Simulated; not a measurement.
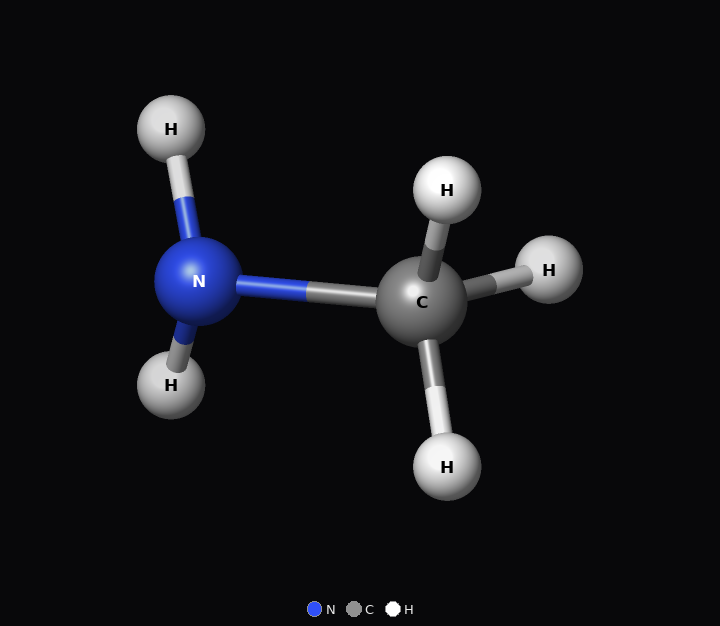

The computed structure is the end point of a PBE0-D4/def2-TZVP optimisation.

Describe the molecule.

The molecule is CH5N. This geometry has Cs symmetry. Coordination: 1 N trigonal pyramidal; 1 C tetrahedral.

More results for the same structure follow; atom numbers are the same in all pictures, views and colours differ.

Geometry

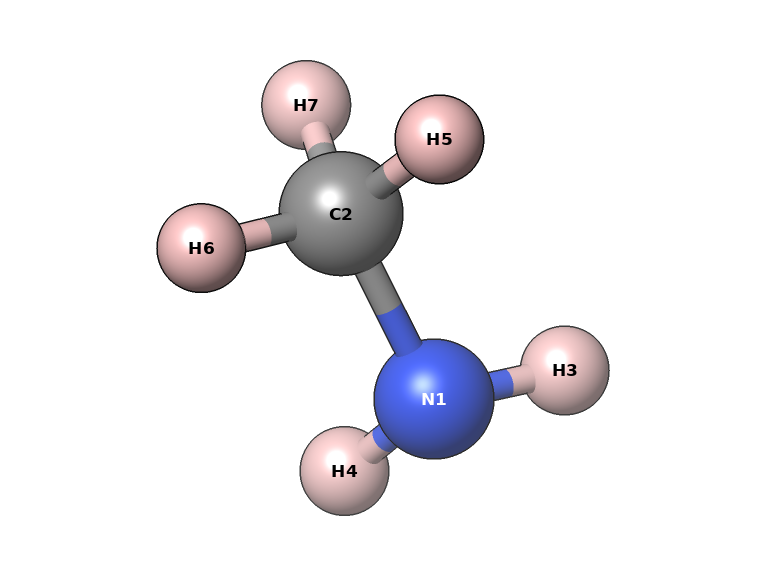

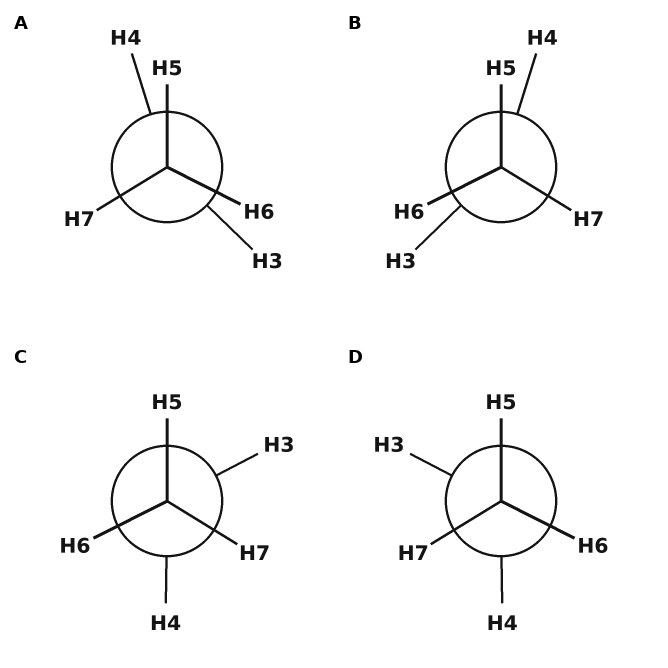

Atoms fade into the background with distance from the viewer. Bonds that would overlap in a projection are set slightly apart.

> Which Newman projection shows the view along C2–N1, with C2 in front?

D. The torsion angle H5–C2–N1–H3 is −63°, synclinal (gauche).

Electronic properties

Properties computed with RKS r2SCAN0-D4/def2-TZVPP.

> Give the dispersion correction at this level.

−1.5 kJ/mol.

Vibrations

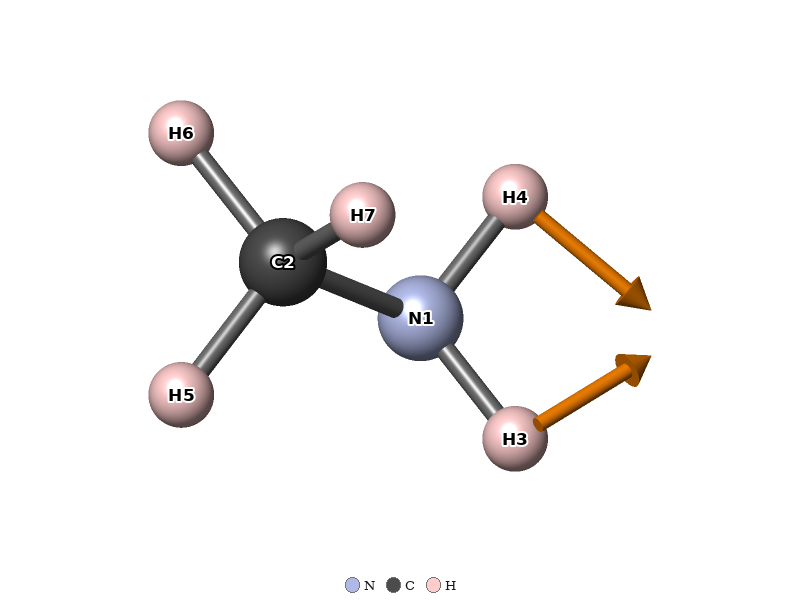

The arrows show one normal mode. Harmonic vibrations computed with RKS PBE0-D4/def2-TZVP at a stationary point of the same level.

> What kind of motion is it?

Mostly H–N–H bending.

> Estimate its harmonic wavenumber.

1664 cm⁻¹; it is mode 10 of 15 counted from the lowest.

Thermal motion

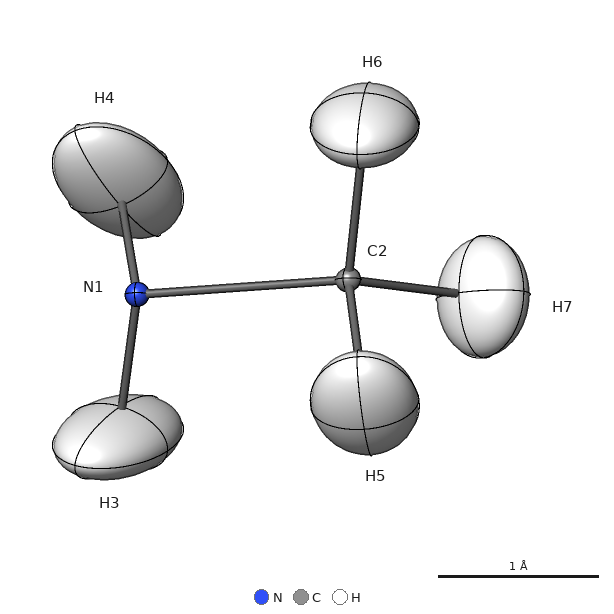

Displacement ellipsoids at the 50 % level, enlarged 2 times, from the internal vibrations of the free molecule (harmonic, no overall translation or rotation; no half-axis is drawn under 0.075 Å). Vibrations computed with RKS PBE0-D4/def2-TZVP. Temperature: 298 K.

> Which atom has the largest mean-square displacement?

H3, H4, with U_eq = 0.0170 Å².

> Does H4 move more along its bond or across it?

Across it: the root-mean-square amplitude is 0.068 Å along the bond and up to 0.184 Å across, since bending and torsion are softer than stretching.

Give the displacement parameters, one line for each set of equivalent atoms.

| atom | U_eq (Å²) | rms amplitudes (Å) |
| --- | --- | --- |
| N1 | 0.00037 | 0.015, 0.016, 0.025 |
| C2 | 0.00044 | 0.017, 0.018, 0.027 |
| H3, H4 | 0.0170 | 0.067, 0.113, 0.184 |
| H5, H6 | 0.0119 | 0.072, 0.109, 0.137 |
| H7 | 0.0109 | 0.073, 0.109, 0.124 |

Charges

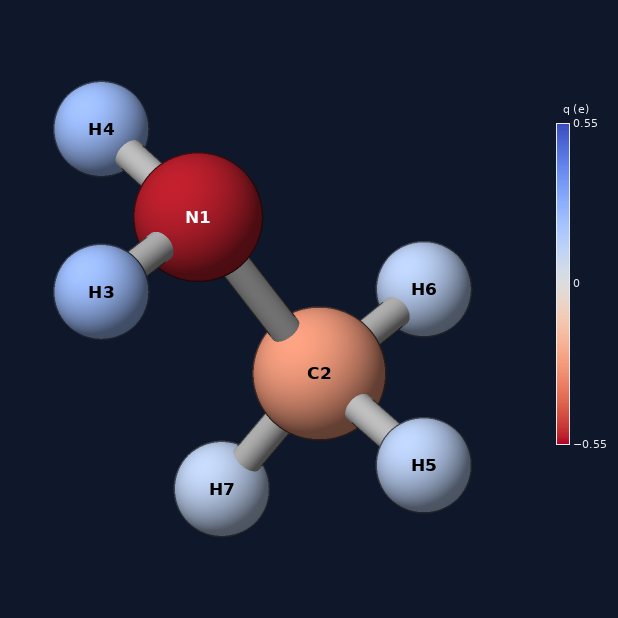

Atoms are coloured by their Mulliken charges. Properties computed with RKS PBE0-D4/def2-TZVP.

> Which atom carries the highest charge (most positive or least negative)?

H3, H4 (0.22 e).

> And the lowest?

N1 (−0.52 e).

List the Mulliken charges.

```csv
atom,value (e)
N1,−0.52
C2,−0.27
H3,0.22
H4,0.22
H5,0.12
H6,0.12
H7,0.10
```

Mulliken values depend strongly on the basis set and can even reverse the polarity of a bond.

Wall time of the runs with 7 atoms in the input: r2SCAN0-D4/def2-TZVPP, 1.4 s; PBE0-D4/def2-TZVP relaxation, 4.7 s; PBE0-D4/def2-TZVP vibrational analysis, 20 s. They ran on 8 threads of virtual AMD Turin. Launch command: `dft run in.yaml --threads 8 --pin off --events-out ev --progress --plain --max-ram 19148MiB`. Each time covers all that its run computed. The hosts were shared with other jobs. The program was a development build.
